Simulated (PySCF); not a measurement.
**C3H14F2OSi5: NMR shielding calculation**

The run: NMR shielding calculation of C3H14F2OSi5. Method and program: GIAO PBE0/pcSseg-1 NMR shielding, non-relativistic, gas phase (PySCF 2.14.0).

The geometry comes from this level: GFN2-xTB. Figures and captions count atoms from 1; the log counts them from 0 in places.

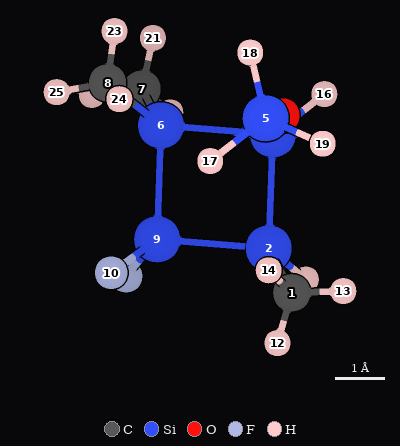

*The input geometry (ball-and-stick view, seen at a tilt; atoms are numbered from 1 in the order of the input).*

## The input
```
{"job": {"xc": "PBE0", "basis": "pcSseg-1", "kind": "nmr", "pop": true}, "charge": 0, "multiplicity": 1}
C     -2.359220     2.349124    -0.304637
Si    -1.662674     1.149538     1.005594
Si     0.709303     0.951883     1.018522
O      1.276742     1.701247    -0.333801
Si     1.343608     2.018733    -1.910429
Si     0.582889    -1.390681     0.556237
C      1.112646    -2.532271     1.996276
C      1.465349    -2.018360    -1.022612
Si    -1.767447    -1.122409     0.396148
F     -2.447201    -1.451749    -1.037569
F     -2.726213    -2.103474     1.259541
H     -3.427254     2.222451    -0.463881
H     -2.188507     3.385588    -0.025610
H     -1.862586     2.185073    -1.257569
H     -2.328023     1.514784     2.274443
H      1.595182     1.579013     2.011862
H      0.355483     1.171148    -2.587495
H      2.701141     1.693778    -2.339606
H      1.020165     3.434724    -2.063325
H      0.849268    -3.568227     1.804874
H      2.183332    -2.495001     2.174319
H      0.617401    -2.237763     2.916619
H      2.544245    -2.048233    -0.890490
H      1.259549    -1.349664    -1.854031
H      1.141887    -3.015107    -1.314246
```

The first line tells a small driver script what to run in PySCF; the rest is the geometry in Å.

Launched with:
```bash
OMP_NUM_THREADS=1 python <driver script> task.json out
```

## What the program printed
```
coarse grid: 23320 points
cycle   1  E = -1843.8878522185  dE =  8.321e-01  |g| = 1.160e+00  |ddm| = 4.765e+00
cycle   2  E = -1843.4243518125  dE =  4.635e-01  |g| = 1.952e+00  |ddm| = 3.086e+00
cycle   3  E = -1844.1301626084  dE = -7.058e-01  |g| = 1.726e-01  |ddm| = 2.295e+00
cycle   4  E = -1844.1357304616  dE = -5.568e-03  |g| = 7.964e-02  |ddm| = 2.527e-01
cycle   5  E = -1844.1369905072  dE = -1.260e-03  |g| = 1.972e-02  |ddm| = 8.525e-02
cycle   6  E = -1844.1370756251  dE = -8.512e-05  |g| = 4.896e-03  |ddm| = 2.759e-02
cycle   7  E = -1844.1370800846  dE = -4.459e-06  |g| = 1.258e-03  |ddm| = 6.285e-03
final grid: 202880 points
cycle   8  E = -1844.2176621407  dE = -3.684e-05  |g| = 1.102e-02  |ddm| = 2.945e-02
cycle   9  E = -1844.2176378270  dE =  2.431e-05  |g| = 1.527e-02  |ddm| = 2.240e-02
cycle  10  E = -1844.2176886503  dE = -5.082e-05  |g| = 1.549e-03  |ddm| = 1.438e-02
cycle  11  E = -1844.2176890962  dE = -4.459e-07  |g| = 3.381e-04  |ddm| = 1.734e-03
cycle  12  E = -1844.2176891197  dE = -2.354e-08  |g| = 7.199e-05  |ddm| = 4.195e-04
cycle  13  E = -1844.2176891211  dE = -1.332e-09  |g| = 2.154e-05  |ddm| = 1.404e-04
cycle  14  E = -1844.2176891212  dE = -1.328e-10  |g| = 6.233e-06  |ddm| = 3.797e-05
```

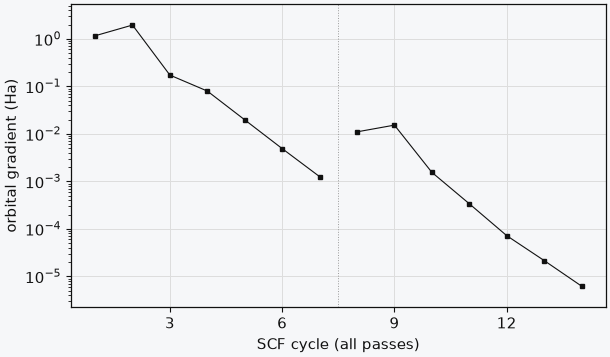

*Convergence of the self-consistent field: orbital gradient against the SCF cycle. The dotted line marks the change from a coarse to the final integration grid.*

The first 7 cycles use a coarse grid, the final grid takes over at cycle 8, and the field converges after 14 cycles in all.

```
converged SCF energy = -1844.2176891212

GIAO shielding tensors (ppm)
atom      isotropic    diamagn.    paramagn.     s11        s22        s33       span
  0 C      196.451     253.717     -57.265    187.600    197.288    204.466     16.866
  1 Si     399.204     884.548    -485.344    326.212    421.901    449.500    123.289
  2 Si     361.552     882.104    -520.553    271.947    337.348    475.360    203.414
  3 O      358.131     402.553     -44.423    261.507    396.048    416.837    155.329
  4 Si     391.172     881.520    -490.347    348.975    361.649    462.893    113.918
  5 Si     349.750     885.091    -535.341    289.366    362.805    397.079    107.713
  6 C      193.259     252.824     -59.565    190.921    191.301    197.555      6.634
  7 C      190.116     255.539     -65.423    186.932    190.762    192.653      5.721
  8 Si     288.843     877.387    -588.544    176.204    314.221    376.102    199.898
  9 F      325.423     469.665    -144.242    234.461    316.095    425.714    191.253
 10 F      321.284     466.821    -145.537    228.453    317.628    417.772    189.319
 11 H       31.122      29.297       1.825     25.816     28.107     39.442     13.626
 12 H       31.223      29.871       1.353     26.354     27.780     39.535     13.181
 13 H       31.115      34.178      -3.063     26.126     30.126     37.093     10.967
 14 H       27.136      31.338      -4.202     24.172     25.171     32.064      7.891
 15 H       25.510      30.357      -4.847     21.829     24.356     30.346      8.516
 16 H       26.683      32.999      -6.317     23.732     26.091     30.226      6.493
 17 H       26.728      30.097      -3.370     23.252     24.764     32.166      8.914
 18 H       26.716      29.628      -2.912     23.197     24.774     32.176      8.979
 19 H       31.428      29.874       1.554     26.562     28.603     39.118     12.555
 20 H       31.484      30.567       0.917     26.563     28.749     39.139     12.576
 21 H       31.577      31.675      -0.098     26.612     29.739     38.381     11.769
 22 H       31.260      32.020      -0.761     27.132     27.915     38.732     11.600
 23 H       30.946      35.017      -4.071     25.894     29.569     37.375     11.481
 24 H       31.117      31.316      -0.199     26.592     28.081     38.678     12.086
```

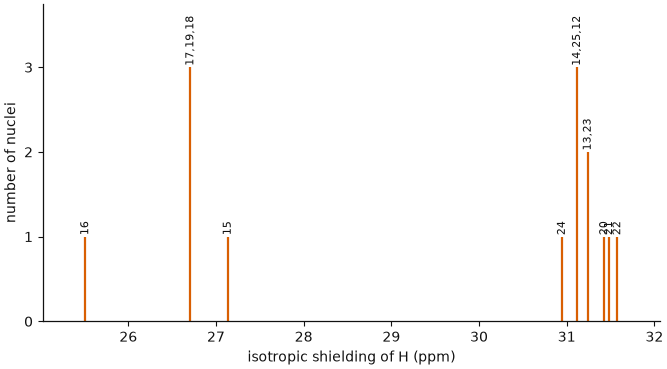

*Isotropic shieldings of the hydrogen nuclei in this fixed geometry, labelled by atom number; shielding grows to the right, so chemical shift grows to the left.*

The least shielded is H16 (25.5 ppm), the most shielded H22 (31.6 ppm).

## Results in brief

```tsv
quantity	value
outcome	converged
total energy	−1844.217689 hartree
HOMO	−6.80 eV
LUMO	−2.17 eV
dipole moment	2.48 D
isotropic shielding, C	190.1 to 196.5 ppm
isotropic shielding, Si	288.8 to 399.2 ppm
isotropic shielding, O	358.1 ppm
isotropic shielding, F	321.3 to 325.4 ppm
isotropic shielding, H	25.5 to 31.6 ppm
hardware	1 CPU thread, shared host
wall time	91 s
peak memory	1.6 GiB
```

Hardware: one thread of Intel Xeon 6975P-C. The machine was shared with other jobs.
